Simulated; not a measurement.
# Pd(111) + 3 layers Ir(111) / 4.0 Å vacuum / Pd(111): current against voltage, part 2 of 2

What do a few layers of another metal do to the tunnel current? Case: Pd(111) + 3 layers Ir(111) / 4.0 Å vacuum / Pd(111).

unnamed code; plane-wave DFT, PBE, PAW files; density and current solved under bias between two reservoirs (Landauer), atoms on ideal sites; PAW set soft_1.

So far: Starting point; Current against voltage.

## 2. Current against voltage (continued)

Table of open channels of the leads at 0 V, zone mean by energy, zero at the Fermi level:

| energy (eV) | channels left | channels right |
| --- | --- | --- |
| -0.288 | 1.98 | 1.98 |
| -0.252 | 2.07 | 2.13 |
| -0.216 | 2.02 | 2.02 |
| -0.180 | 2.04 | 1.94 |
| -0.144 | 1.89 | 1.83 |
| -0.108 | 1.87 | 1.81 |
| -0.072 | 1.62 | 1.59 |
| -0.036 | 1.52 | 1.43 |
| 0.000 | 1.34 | 1.30 |
| 0.036 | 1.02 | 1.02 |
| 0.072 | 1.00 | 1.04 |
| 0.108 | 0.910 | 0.910 |
| 0.144 | 0.910 | 0.910 |
| 0.180 | 0.929 | 0.818 |
| 0.216 | 0.651 | 0.651 |
| 0.252 | 0.651 | 0.605 |
| 0.288 | 0.485 | 0.485 |

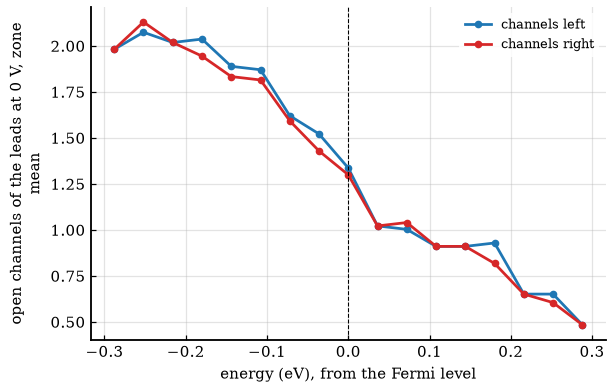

Open channels of the leads at 0 V, zone mean against energy.

The Hartree potential energy less that at 0 V, planar mean (0.5 V) oscillates, so the rows of the table below give means over windows of 10 Å about each position, cut where the curve ends. Its maxima inside the range that stand out by 2 % of the span (Å: eV): 6.2: 0.230, 18.3: 0.224, 20.4: 0.222, 22.8: 0.221, 25.1: 0.221, 27.1: 0.212, 29.4: 0.206, 31.7: 0.207, 33.8: 0.216, 45.7: -0.245, 47.7: -0.244, 50.0: -0.247, 52.3: -0.252. Its minima: 17.1: 0.212, 19.4: 0.207, 21.6: 0.206, 23.9: 0.206, 26.2: 0.202, 28.6: 0.194, 30.6: 0.193, 32.6: 0.194, 44.5: -0.258, 46.8: -0.259, 48.9: -0.260, 51.2: -0.264, 60.7: -0.271.

Hartree potential energy less that at 0 V, planar mean against z; means over each step:

| z (Å) | 0.5 V (eV) | -0.5 V (eV) | 1 V (eV) | -1 V (eV) |
| --- | --- | --- | --- | --- |
| 0 | 0.0904 | -0.0970 | 0.185 | -0.192 |
| 10 | 0.226 | -0.227 | 0.453 | -0.456 |
| 20 | 0.215 | -0.213 | 0.428 | -0.430 |
| 30 | 0.202 | -0.183 | 0.403 | -0.351 |
| 40 | -0.111 | 0.110 | -0.227 | 0.214 |
| 50 | -0.255 | 0.246 | -0.511 | 0.486 |
| 60 | -0.266 | 0.264 | -0.530 | 0.527 |

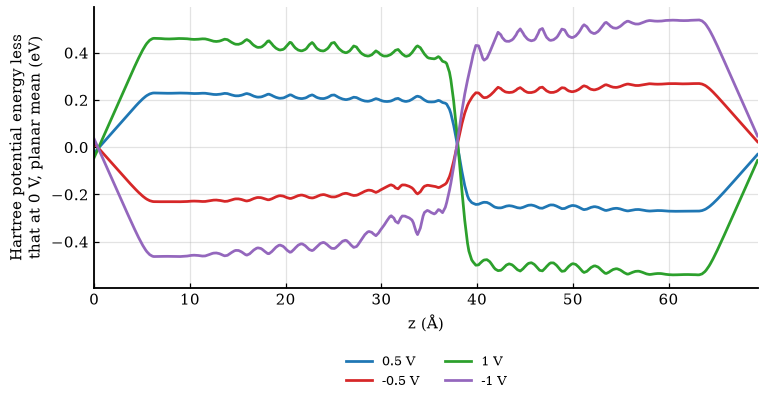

Hartree potential energy less that at 0 V, planar mean against z.

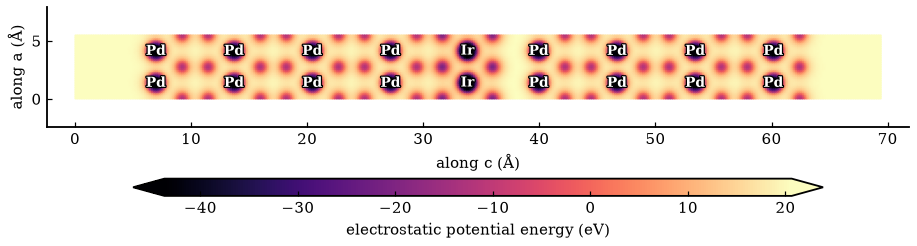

Electrostatic potential energy in the ca plane at fractional y = 0.000, with atoms of Pd and Ir within 0.2 Å of it. With pseudopotentials it is smooth inside the atoms' cores, unlike the true potential. The map starts off the cell's origin, so that atoms lie inside it.

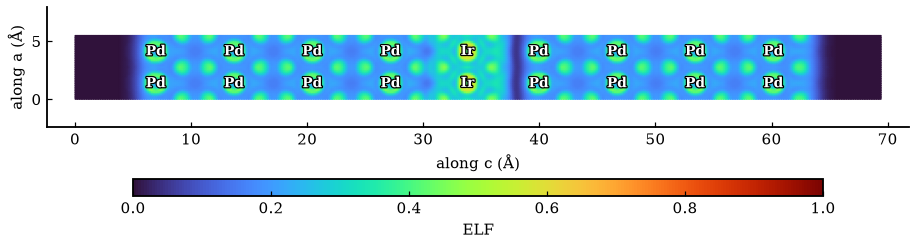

ELF in the ca plane at fractional y = 0.000, with atoms of Pd and Ir within 0.2 Å of it. It is the smooth field of the valence electrons, not physical close to the nuclei. The map starts off the cell's origin, so that atoms lie inside it.

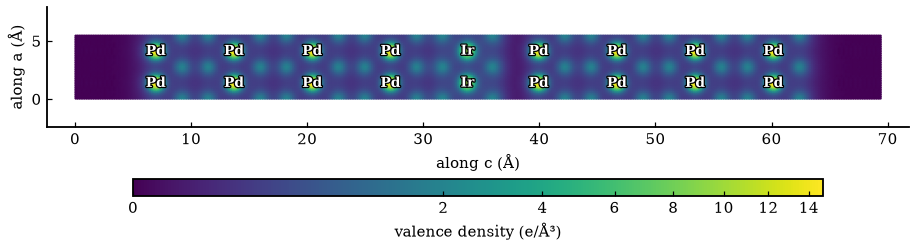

Valence density in the ca plane at fractional y = 0.000, with atoms of Pd and Ir within 0.2 Å of it. It is the smooth field of the valence electrons, not physical close to the nuclei. The map starts off the cell's origin, so that atoms lie inside it. The colour scale is stretched toward low values.

The biased cycles converged, and the potential of a lead differs from one period to the next by at most 37 meV, within some hundredths of an eV as wanted.

By hand: at 1 V the transmission averages 0.214 per spin between −V/2 and V/2, so I ≈ G0 T V = 7.748×10⁻⁵ S × 0.214 × 1 V = 1.7e-5 A, against 1.7e-5 A from the program's sum.

## 3. Slope of the curve

This step: plane-wave DFT, PBE, PAW files; density and current solved under bias between two reservoirs (Landauer), differences of the sweep; PAW set soft_1.

dI/dV by differences against bias:

| bias (V) | dI/dV by differences (G0 a cell) |
| --- | --- |
| -0.750 | 0.207 |
| -0.250 | 0.254 |
| 0.250 | 0.214 |
| 0.750 | 0.216 |

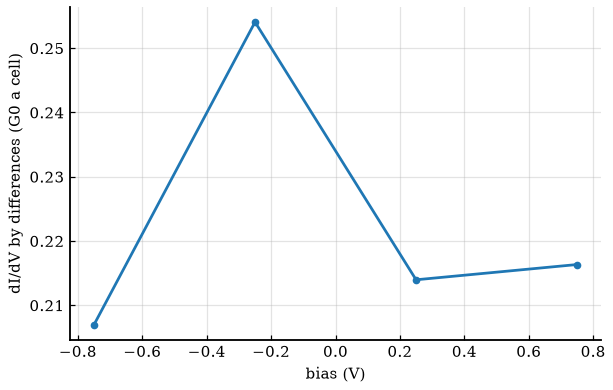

dI/dV by differences against bias.

Rectification, by row:

| \|V\| (V) | I(+V) / \|I(-V)\| |
| --- | --- |
| 0.5 | 0.8422 |
| 1 | 0.9333 |

## 4. Outcome

```json
{
 "conductance at 0 V": "2.8e14 S/m²",
 "current density at -1 V": "-2.73e14 A/m²",
 "current density at -0.5 V": "-1.50e14 A/m²",
 "current density at 0.5 V": "1.27e14 A/m²",
 "current density at 1 V": "2.54e14 A/m²",
 "voltage drop at 1 V": "0.927 V"
}
```

The junction passes 2.5e14 A/m² at 1 V and has a conductance of 2.8e14 S/m² at 0 V. With 0.23 G0 per surface cell the junction lies between tunnelling and contact. 92.7 % of the bias falls between the cuts in the two leads at 1 V, the rest at the reservoirs. From 0.5 to 1 V in size, I/V changes by a factor of 1.0 on the positive branch (near linear) and 0.91 on the negative one (near linear). At ±1 V the two directions differ by 7.1 % (4.7 % on the half mesh), too little to show a rectification. On every other k-point the current differs by up to 3.5 % (at -0.5 V), a sign, though no proof, that the mesh serves. Spin-orbit coupling is left out, which matters for Ir. Ir(111) is stretched by 1.3 % in plane to fit Pd(111), at its own atomic volume.

Measured cost of a run of the study that this comes from (SCF and current under bias, PBE, Ir3Pd22, 25 atoms, k-mesh 8×8×1, cutoff 420 eV): 22 min on 4 threads of Arm Neoverse V1, shared host.

[Logs are printed without paths, hosts, clocks, repeated set-up lines and the standing remarks that a program may print on its own settings, such as how far it seeks lower states.]

[Hosts, paths, dates, database ids (printed as entryN), source tags and the programs' standing remarks are cut or masked in the printed files.]
